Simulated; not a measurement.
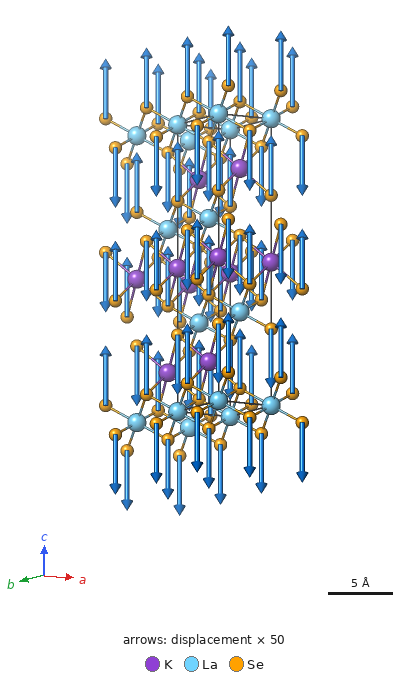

A relaxation of crystalline KLaSe$_{2}$ (built on the NaFeO2 type). The starting structure is drawn; blue arrows show the displacements (the part carried along by the change of the cell is left out), 50 times their true length.

Style: ball-and-stick. Shown: the conventional cell (3 times the calculation's cell), repeated 1 × 2 × 1 with one cell outlined, from a free direction. Lengths and directions refer to the drawn axes.

Method: DFT PBEsol, scalar-relativistic, plane waves, PAW. Set-up: plane-wave cutoff 420 eV; k-point mesh 8 × 8 × 8; occupations gaussian; smearing width 0.05 eV; no spin polarisation; cell and atoms relaxed; force threshold 0.01 eV/Å; at most 60 steps.

Question: Atoms of which element are displaced furthest, and by how much?

Answer: Selenium: up to 0.10 Å, against 0.00 Å for potassium.

Question: Describe the change and its energy.

Answer: The largest moves relative to the cell, 0.10 Å, are those of Se atoms. K and La stay in place. The volume changes by −4.6 %, with a = b 4.371 → 4.385 Å (+0.3 %), c 23.803 → 22.553 Å (−5.2 %). Some distances before and after: K–Se 3.470 → 3.326 Å, La–Se 2.981 → 2.997 Å. Among the angles between lasting bonds that change: Se–K–Se 78.1° → 82.5°, Se–K–Se 101.9° → 97.5°, K–Se–K 78.1° → 82.5°. The space group stays R-3m (No. 166). The energy falls by 17.9 meV per atom in 3 accepted moves (4 points after the start). The largest force component goes from 0.36 to 0.0028 eV/Å. The pressure goes from −0.37 to 0.01 GPa. The SCF was repeated once at an unchanged geometry on a basis and grid sized afresh for the cell, which shifted the energy by 0.1 meV per atom at most. The run took of the order of 2.8 core-minutes on a shared host.
